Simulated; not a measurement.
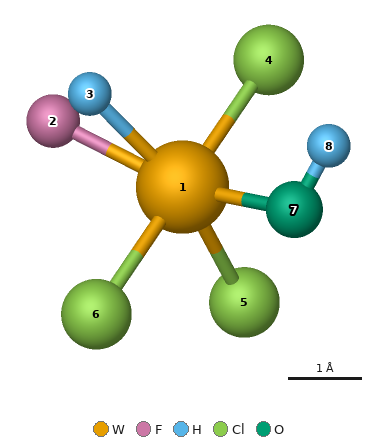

The starting structure (ball-and-stick view, seen at a tilt; atoms are numbered from 1 in the order of the input). Sticks mark near contacts. Bond lengths as drawn: Cl–W 2.39 Å, F–W 2.05 Å, H–O 1.01 Å, H–W 1.92 Å and O–W 1.94 Å.

## Run report: WH₂Cl₃OF, geometry relaxation

The run: geometry relaxation of WH₂Cl₃OF. Method and program: RKS BLYP-D4/def2-SVP.

The input holds or restrains some coordinates. It belongs to a series of runs on one base structure; here: pulled along the bonds that form and break, towards end B. Figures and captions count atoms from 1; the log counts them from 0 in places.

The program's output
```
The last accepted step is kept in [file] (removed where the run ends without a failure and the disk answers)
Engine: dft, aarch64-unknown-linux-gnu
Functional definition: BLYP
  parameter beta = 0.0042
  parameter a = 0.04918
  parameter b = 0.132
  parameter c = 0.2533
  parameter d = 0.349
  exchange = b88_x(beta = beta)
  correlation = lyp_c(a = a, b = b, c = c, d = d)
1299 factors; their error is unknown
mean field evaluation 1: about -44162.5272 eV, gradient 7.9e1 eV
mean field evaluation 2: about -43827.2341 eV, gradient 3.3e2 eV
mean field evaluation 4: about -44166.7968 eV, gradient 5.5e1 eV
mean field evaluation 8: about -44175.0521 eV, gradient 1.3e1 eV
mean field evaluation 16: about -44175.4755 eV, gradient 5.9e0 eV
mean field evaluation 32: about -44175.5192 eV, gradient 3.4e-4 eV
mean field evaluation 64: about -44175.3426 eV, gradient 1.5e0 eV
mean field -44175.51917861 eV, -1623.4203865715 hartree, gradient 6.7e-6 eV, S^2 0.000000; 6 other end points of the search recorded, 0 dependent functions left out
the calculation of the forces begins
reference -44175.51960637 eV, -1623.4204022913 hartree; 42, 42 occupied and 82, 82 virtual orbitals, 1299 factors
relax step   1: F+E_penalty+E_count = -44176.14273727 eV  Δ(F+E_penalty+E_count) = +0.000e0 eV  max|allowed force component| = 2.421e0 eV/Å  E_restraint = 31.91468571 eV  max|allowed force component, restraints' pulls added| = 4.095e1 eV/Å  Δτ_max = 0.0000 Å  (282 SCF iters, accepted)
  distance F 1 - H 2 = 1.2774 Å
  distance W 0 - F 1 = 2.0500 Å
  distance W 0 - H 2 = 1.9200 Å
these checks for a lower state are left out or cut short: starts, cluster_reference, orbital_swaps, neighbouring_geometries, increment
1299 factors; their error is unknown
mean field evaluation 96: about -44175.2316 eV, gradient 2.1e-4 eV
mean field -44175.23156838 eV, -1623.4098170906 hartree, gradient 3.5e-7 eV, S^2 0.000000; 0 other end points of the search recorded, 0 dependent functions left out
[... from here on the field's lines of each further geometry are left out, up to the last ...]
relax step   2: F+E_penalty+E_count = -44175.85138027 eV  Δ(F+E_penalty+E_count) = +2.914e-1 eV  max|allowed force component| = 2.549e0 eV/Å  E_restraint = 17.25869502 eV  max|allowed force component, restraints' pulls added| = 2.791e1 eV/Å  Δτ_max = 0.1950 Å  (123 SCF iters, accepted)
relax step   3: F+E_penalty+E_count = -44175.58668847 eV  Δ(F+E_penalty+E_count) = +2.647e-1 eV  max|allowed force component| = 4.504e0 eV/Å  E_restraint = 6.63317466 eV  max|allowed force component, restraints' pulls added| = 1.525e1 eV/Å  Δτ_max = 0.1948 Å  (81 SCF iters, accepted)
relax step   4: F+E_penalty+E_count = -44176.22431459 eV  Δ(F+E_penalty+E_count) = -6.376e-1 eV  max|allowed force component| = 5.273e0 eV/Å  E_restraint = 0.55944648 eV  max|allowed force component, restraints' pulls added| = 5.273e0 eV/Å  Δτ_max = 0.1949 Å  (83 SCF iters, accepted)
relax step   5: F+E_penalty+E_count = -44177.08023443 eV  Δ(F+E_penalty+E_count) = -8.559e-1 eV  max|allowed force component| = 1.773e0 eV/Å  E_restraint = 0.00546357 eV  max|allowed force component, restraints' pulls added| = 2.024e0 eV/Å  Δτ_max = 0.1919 Å  (55 SCF iters, accepted)
relax step   6: F+E_penalty+E_count = -44177.42938767 eV  Δ(F+E_penalty+E_count) = -3.492e-1 eV  max|allowed force component| = 8.506e-1 eV/Å  E_restraint = 0.01655858 eV  max|allowed force component, restraints' pulls added| = 8.895e-1 eV/Å  Δτ_max = 0.1950 Å  (50 SCF iters, accepted)
relax step   7: F+E_penalty+E_count = -44177.57858401 eV  Δ(F+E_penalty+E_count) = -1.492e-1 eV  max|allowed force component| = 5.983e-1 eV/Å  E_restraint = 0.01701463 eV  max|allowed force component, restraints' pulls added| = 5.650e-1 eV/Å  Δτ_max = 0.1950 Å  (42 SCF iters, accepted)
relax step   8: F+E_penalty+E_count = -44177.67153798 eV  Δ(F+E_penalty+E_count) = -9.295e-2 eV  max|allowed force component| = 1.285e0 eV/Å  E_restraint = 0.01208937 eV  max|allowed force component, restraints' pulls added| = 1.285e0 eV/Å  Δτ_max = 0.1951 Å  (40 SCF iters, accepted)
relax step   9: F+E_penalty+E_count = -44177.73584237 eV  Δ(F+E_penalty+E_count) = -6.430e-2 eV  max|allowed force component| = 1.535e0 eV/Å  E_restraint = 0.02504743 eV  max|allowed force component, restraints' pulls added| = 1.535e0 eV/Å  Δτ_max = 0.1922 Å  (40 SCF iters, accepted)
relax step  10: F+E_penalty+E_count = -44177.84229778 eV  Δ(F+E_penalty+E_count) = -1.065e-1 eV  max|allowed force component| = 3.623e-1 eV/Å  E_restraint = 0.00614409 eV  max|allowed force component, restraints' pulls added| = 7.164e-1 eV/Å  Δτ_max = 0.2000 Å  (41 SCF iters, accepted)
relax step  11: F+E_penalty+E_count = -44177.85319475 eV  Δ(F+E_penalty+E_count) = -1.090e-2 eV  max|allowed force component| = 3.738e-1 eV/Å  E_restraint = 0.00349242 eV  max|allowed force component, restraints' pulls added| = 1.772e-1 eV/Å  Δτ_max = 0.1224 Å  (43 SCF iters, accepted)
the calculation of the forces begins
reference -44177.27216672 eV, -1623.4848076965 hartree; 42, 42 occupied and 82, 82 virtual orbitals, 1299 factors
relax step  12: F+E_penalty+E_count = -44177.85658112 eV  Δ(F+E_penalty+E_count) = -3.386e-3 eV  max|allowed force component| = 3.252e-1 eV/Å  E_restraint = 0.00336596 eV  max|allowed force component, restraints' pulls added| = 8.743e-2 eV/Å  Δτ_max = 0.0781 Å  (35 SCF iters, accepted)
  distance F 1 - H 2 = 0.9348 Å
  distance W 0 - F 1 = 3.0476 Å
  distance W 0 - H 2 = 2.9195 Å
1299 factors; their error is unknown
mean field evaluation 224: about -44177.2717 eV, gradient 3.7e-5 eV
```

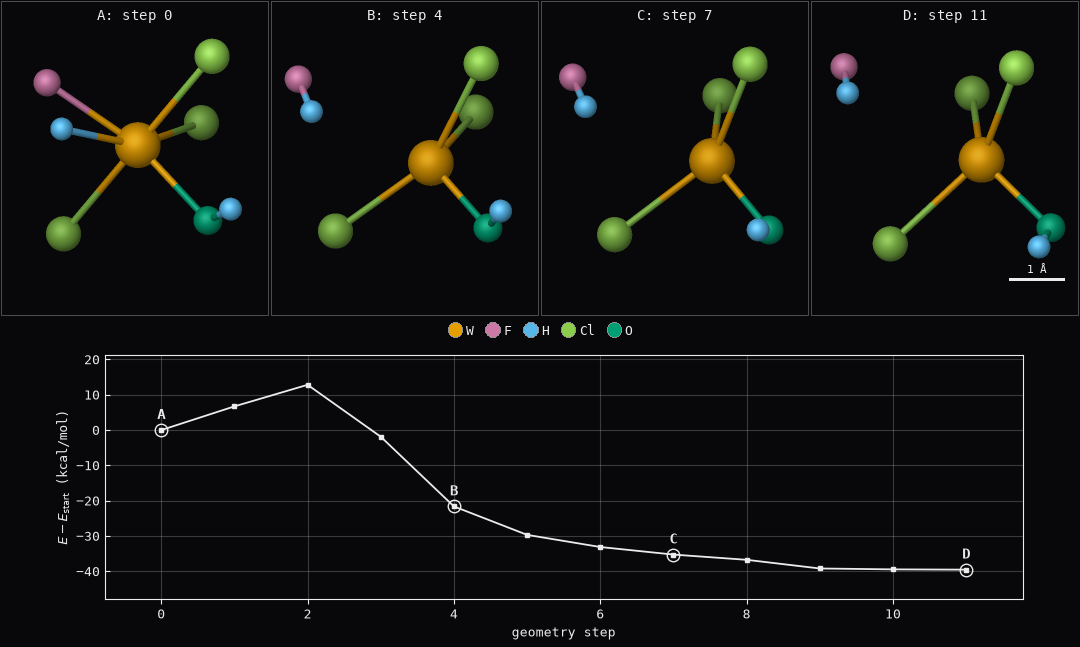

Frames of the restrained relaxation (ball-and-stick view, seen at a tilt) above the curves, on which the letters mark them (the first geometry is step 0 here and step 1 in the log).

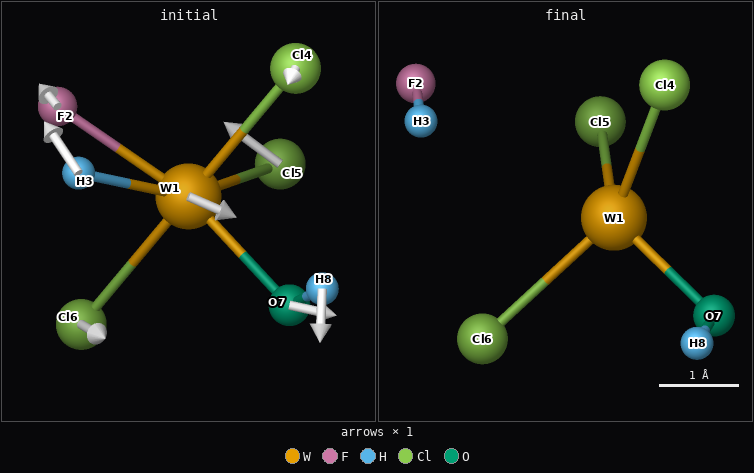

Before (left) and after (right) the restrained relaxation, at one scale (ball-and-stick view, seen at a tilt). The white arrows give the displacements, at true length. The largest move after the best rigid fit is that of Cl5, 0.90 Å. By element the largest moves are Cl 0.90 Å, H 0.89 Å, W 0.69 Å, O 0.62 Å, F 0.48 Å. Distances before and after: W1–H3 1.920 → 2.919 Å, W1–F2 2.050 → 3.048 Å, F2–H3 1.277 → 0.935 Å, W1–Cl5 2.390 → 2.289 Å. New bonds form: F2–H3 (1.28 → 0.93 Å). Bonds break: W1–F2 (2.05 → 3.05 Å), W1–H3 (1.92 → 2.92 Å). Among the angles that change: Cl5–W1–O7 90.0° → 132.6°, Cl4–W1–Cl6 180.0° → 142.5°, Cl4–W1–Cl5 90.0° → 99.0°. After 11 geometry steps the energy has fallen by 39.5 kcal/mol. The largest force component goes from 2.4 to 0.33 eV/Å. (Atoms are counted from 1 in the order of the input.)

```
mean field -44177.27174001 eV, -1623.4847920150 hartree, gradient 3.7e-5 eV, S^2 0.000000; 1 other end points of the search recorded, 0 dependent functions left out
the calculation of the forces begins
reference -44177.27216672 eV, -1623.4848076965 hartree; 42, 42 occupied and 82, 82 virtual orbitals, 1299 factors
Total energy: -44177.85700783 eV, -1623.5063002107 hartree
Atom 0 at    -0.364423     0.095776    -0.573765 Å, force     0.123165     0.036723     0.146268 eV/Å
Atom 1 at     0.727442    -0.041740     2.268158 Å, force    -0.325174    -0.040304     0.233507 eV/Å
Atom 2 at     1.465127     0.046298     1.700824 Å, force     0.313193     0.042413    -0.300092 eV/Å
Atom 3 at     0.223331     2.285005    -0.149499 Å, force    -0.019090    -0.040452    -0.004953 eV/Å
Atom 4 at    -2.147974    -0.078236     0.849774 Å, force    -0.029339    -0.002219    -0.059644 eV/Å
Atom 5 at     0.425472    -2.063985    -0.451789 Å, force    -0.019580     0.020761    -0.006312 eV/Å
Atom 6 at    -0.238592     0.240361    -2.443883 Å, force    -0.023284    -0.016046    -0.029594 eV/Å
Atom 7 at     0.707017     0.308921    -2.757420 Å, force    -0.019891    -0.000875     0.020821 eV/Å
Dipole moment:     0.493872     0.043499    -0.321836 e Å
```

Trajectory as extended XYZ (Å, eV, eV/Å), 12 frames, from step=1 to step=12
```
8
Properties=species:S:1:pos:R:3:forces:R:3 step=1 energy=-44176.14274
W     0.0000    0.0000    0.0000   -0.3121  -1.6519  -0.7133
F     0.9293    0.0000    1.8273   -1.7334   0.0214   1.2396
H     1.7303    0.0000    0.8322    0.8928   0.3647  -2.4207
Cl    0.0000    2.3900    0.0000    0.2703  -0.6619   0.1636
Cl   -2.3900    0.0000    0.0000   -0.3824   0.3864   0.3588
Cl    0.0000   -2.3900    0.0000    0.3865   1.1291   0.2063
O     0.0000    0.0000   -1.9400    1.5070   1.3655   1.2079
H     0.5278    0.7924   -2.2771   -0.6288  -0.9534  -0.0421
8
Properties=species:S:1:pos:R:3:forces:R:3 step=2 energy=-44175.85138
W    -0.1457   -0.0082   -0.1294    1.7894  -2.5492   1.1636
F     1.0018    0.0001    1.8835   -0.1354  -0.4262  -1.2487
H     1.8075    0.0021    0.9145   -1.1142   0.7293   0.3930
Cl    0.0008    2.3859    0.0003   -0.1225  -0.1964   0.1057
Cl   -2.3999    0.0022    0.0014   -1.3065   1.0474   0.6738
Cl    0.0015   -2.3841    0.0005    0.3423   0.9866   0.2325
O     0.0050    0.0042   -1.9504    1.0187   0.8862  -1.1554
H     0.5263    0.7902   -2.2780   -0.4719  -0.4777  -0.1646
8
Properties=species:S:1:pos:R:3:forces:R:3 step=3 energy=-44175.58669
W    -0.2815   -0.0358   -0.2663    2.9086  -1.3231   3.8772
F     1.1109   -0.0053    1.9227    1.8457  -0.3694  -2.5646
H     1.8502    0.0121    1.0335   -2.4136   0.3197   2.5632
Cl   -0.0031    2.3860    0.0006   -0.4097  -0.4913  -0.1534
Cl   -2.4180    0.0156    0.0090   -3.1710   0.8274   1.0429
Cl    0.0040   -2.3779    0.0025    0.1842   0.5962   0.0894
O     0.0104    0.0069   -1.9788    0.6874   0.1945  -4.5039
H     0.5244    0.7909   -2.2807    0.3686   0.2461  -0.3508
8
Properties=species:S:1:pos:R:3:forces:R:3 step=4 energy=-44176.22431
W    -0.4055   -0.0595   -0.3961    1.1815  -1.2173   4.5431
F     1.2942   -0.0038    1.9543   -0.4378  -0.1753   1.1176
H     1.8715    0.0149    1.2272    0.4292   0.1510  -0.6537
Cl   -0.0187    2.3679   -0.0089   -0.3211  -1.1444  -0.4501
Cl   -2.5142    0.0295    0.0412   -2.8415   0.5348   1.2013
Cl    0.0046   -2.3709    0.0008    0.1469   0.9951  -0.0734
O     0.0169    0.0110   -2.0750    0.9078   0.3650  -5.2732
H     0.5487    0.8033   -2.3011    0.9349   0.4912  -0.4115
8
Properties=species:S:1:pos:R:3:forces:R:3 step=5 energy=-44177.08023
W    -0.4260   -0.1290   -0.4365   -1.4949   0.7333   1.1144
F     1.3517   -0.0110    2.0285   -0.3950  -0.1017   1.0955
H     1.9062    0.0286    1.2872    0.3456   0.1157  -0.7035
Cl   -0.0458    2.2477   -0.0602   -0.1628  -0.9036  -0.1346
Cl   -2.6713    0.0706    0.1433    0.5495   0.0497   0.4430
Cl    0.0255   -2.3042   -0.0042    0.2490  -0.1813   0.1025
O     0.0201    0.0622   -2.1839    0.6607   0.4956  -1.7729
H     0.6371    0.8275   -2.3317    0.2479  -0.2077  -0.1444
8
Properties=species:S:1:pos:R:3:forces:R:3 step=6 energy=-44177.42939
W    -0.4978   -0.1155   -0.4964   -0.5992   0.2299  -0.0299
F     1.2805   -0.0390    2.0165   -0.1765  -0.0705   0.8506
H     1.8312    0.0670    1.2736    0.1616   0.0886  -0.4481
Cl   -0.0685    2.1479   -0.0622    0.0618  -0.0956  -0.0375
Cl   -2.6277    0.0985    0.3313    0.1205  -0.1683   0.3386
Cl    0.0750   -2.2709    0.0035    0.0485   0.0914  -0.0979
O     0.0516    0.1025   -2.2615    0.3424   0.2377  -0.5084
H     0.7531    0.8019   -2.3624    0.0411  -0.3132  -0.0673
8
Properties=species:S:1:pos:R:3:forces:R:3 step=7 energy=-44177.57858
W    -0.5382   -0.0467   -0.5215   -0.1972   0.1184  -0.3653
F     1.2007   -0.0645    2.0192   -0.0223  -0.0222   0.5983
H     1.7617    0.0823    1.2845    0.0003   0.0422  -0.2049
Cl   -0.0361    2.1717   -0.0795   -0.0097   0.0232   0.0275
Cl   -2.6008    0.0184    0.5070    0.3000  -0.0850   0.0831
Cl    0.1031   -2.1999   -0.0560   -0.0161   0.1351  -0.1665
O     0.0377    0.1326   -2.3078    0.4455   0.3533  -0.0514
H     0.8694    0.6985   -2.4036   -0.5004  -0.5650   0.0792
8
Properties=species:S:1:pos:R:3:forces:R:3 step=8 energy=-44177.67154
W    -0.5257    0.0089   -0.5489    0.0678   0.2000  -0.2370
F     1.0986   -0.0347    2.0598   -0.1582  -0.0418   0.5587
H     1.6992    0.0669    1.3505    0.0706   0.0386  -0.2730
Cl   -0.0553    2.2236   -0.0624    0.0282  -0.0865  -0.0582
Cl   -2.4927   -0.0092    0.6629    0.2811  -0.1078  -0.0828
Cl    0.1457   -2.1596   -0.2019   -0.0241   0.1032  -0.0674
O    -0.0190    0.1678   -2.3570    1.0193   0.5057  -0.0570
H     0.9466    0.5286   -2.4606   -1.2847  -0.6114   0.2167
8
Properties=species:S:1:pos:R:3:forces:R:3 step=9 energy=-44177.73584
W    -0.4704    0.0490   -0.5686   -0.0021   0.3685  -0.2685
F     1.0021   -0.0925    2.1370   -0.2594  -0.0611   0.4338
H     1.6362    0.1030    1.4785    0.1326   0.0776  -0.2971
Cl    0.0011    2.2644   -0.0927    0.0208  -0.0994   0.0653
Cl   -2.3802   -0.0514    0.7232    0.2613   0.0062  -0.1033
Cl    0.2168   -2.1172   -0.2665    0.0449   0.0184  -0.1720
O    -0.1204    0.2702   -2.4099    1.3365  -0.1701   0.0692
H     0.9122    0.3669   -2.5586   -1.5346  -0.1402   0.2725
8
Properties=species:S:1:pos:R:3:forces:R:3 step=10 energy=-44177.84230
W    -0.3869    0.0821   -0.5773   -0.1140   0.1151   0.2324
F     0.8403   -0.0983    2.2239   -0.3623  -0.0640   0.3235
H     1.5358    0.0819    1.6268    0.2678   0.0829  -0.3357
Cl    0.1148    2.2848   -0.1157    0.0568   0.0004  -0.0173
Cl   -2.2338   -0.0445    0.7848    0.1182  -0.0295  -0.0535
Cl    0.3476   -2.0805   -0.3664    0.0379  -0.0442  -0.0773
O    -0.1952    0.2410   -2.4358    0.3126  -0.0345  -0.1657
H     0.7748    0.3258   -2.6979   -0.3171  -0.0263   0.0935
8
Properties=species:S:1:pos:R:3:forces:R:3 step=11 energy=-44177.85320
W    -0.3445    0.0958   -0.5584   -0.0760   0.0084  -0.1425
F     0.7574   -0.0914    2.2832   -0.3738  -0.0478   0.2315
H     1.4855    0.0617    1.7171    0.3040   0.0668  -0.3184
Cl    0.2177    2.2881   -0.1520    0.0349   0.0746   0.0249
Cl   -2.1878   -0.0530    0.7875    0.0471  -0.0219   0.0520
Cl    0.4439   -2.0571   -0.4202    0.0144  -0.0522  -0.0118
O    -0.2570    0.2318   -2.4377    0.1772  -0.0128   0.0963
H     0.6820    0.3164   -2.7772   -0.1278  -0.0151   0.0680
8
Properties=species:S:1:pos:R:3:forces:R:3 step=12 energy=-44177.85658
W    -0.3644    0.0958   -0.5738    0.1232   0.0367   0.1463
F     0.7274   -0.0417    2.2682   -0.3252  -0.0403   0.2335
H     1.4651    0.0463    1.7008    0.3132   0.0424  -0.3001
Cl    0.2233    2.2850   -0.1495   -0.0191  -0.0405  -0.0050
Cl   -2.1480   -0.0782    0.8498   -0.0293  -0.0022  -0.0596
Cl    0.4255   -2.0640   -0.4518   -0.0196   0.0208  -0.0063
O    -0.2386    0.2404   -2.4439   -0.0233  -0.0160  -0.0296
H     0.7070    0.3089   -2.7574   -0.0199  -0.0009   0.0208
```

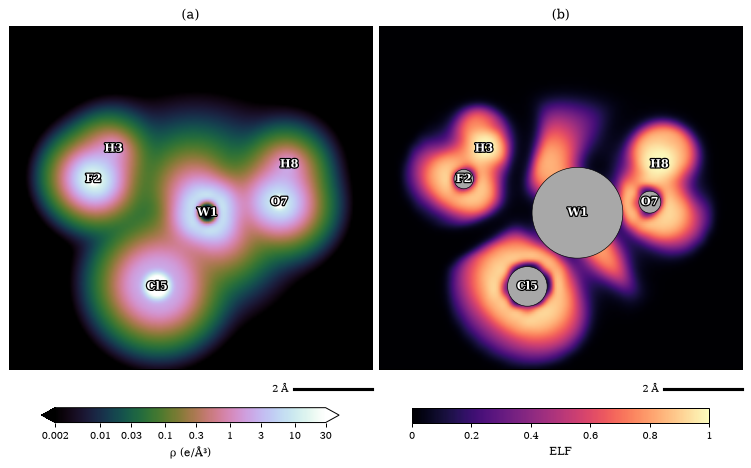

(a) total electron density; (b) electron localisation function on the plane of atoms Cl5, W1 and O7. Grey discs, where drawn, cover atomic cores. The section cuts through W, F, H, Cl and O sites. W1···F2 (3.05 Å): ρ is about 0.09 e/Å³ halfway; the ELF is only about 0.05 between them. W–O (1.88 Å): ρ is about 1.2 e/Å³ halfway; the ELF peaks at about 0.85 in the valence shell of O, 0.6 Å from its nucleus, and drops to about 0.30 between the two atoms. W–Cl (2.29 Å): ρ at the midpoint is about 0.69 e/Å³; the ELF peaks at about 0.85 in the valence shell of Cl, 0.8 Å from its nucleus, and is about 0.40 at the midpoint.

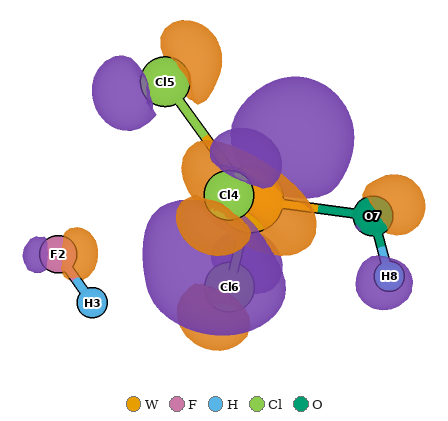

The HOMO at ±0.1 Å⁻³ᐟ² (orange and purple are the two phases), seen from the side. It lies mainly on W1 (75 %). Its energy is −4.47 eV.

The run was set up as follows.

Input file
```yaml
crystal:
  periodic: [false, false, false]
  atoms:
    - { symbol: W, position_ang: [0.0, 0.0, 0.0] }
    - { symbol: F, position_ang: [0.9293, 0.0, 1.8273] }
    - { symbol: H, position_ang: [1.7303, 0.0, 0.8322] }
    - { symbol: Cl, position_ang: [0.0, 2.39, 0.0] }
    - { symbol: Cl, position_ang: [-2.39, 0.0, 0.0] }
    - { symbol: Cl, position_ang: [0.0, -2.39, 0.0] }
    - { symbol: O, position_ang: [0.0, 0.0, -1.94] }
    - { symbol: H, position_ang: [0.5278, 0.7924, -2.2771] }
basis:
  gaussian: { orbitals: def2-SVP }
hamiltonian:
  xc: blyp
  dispersion: d4
relax:
  f_tol: 0.15
  max_steps: 25
  restrain:
    - { distance: [1, 2], at: 0.92, k: 30.0 }
    - { distance: [0, 1], at: 3.05, k: 30.0 }
    - { distance: [0, 2], at: 2.92, k: 30.0 }
output:
  orbitals: {}
```

Launched with:
```bash
dft run input.yaml --threads 4 --pin off --max-ram 5120MiB --backend cpu --events-out ev --progress --plain --runs-dir out
```

Key numbers

| quantity | value |
| --- | --- |
| outcome | converged under the restraints of the input |
| total energy | −44177.8570 eV |
| mean-field energy | −44177.2722 eV |
| largest force (length of the vector) at the end, held atoms and coordinates included | 0.436 eV/Å |
| hardware | 4 threads of Arm Neoverse V2, 24 GiB of memory available, shared host |
| wall time | 33 s (CPU time 2.1 min) |
| peak memory | 0.28 GiB |
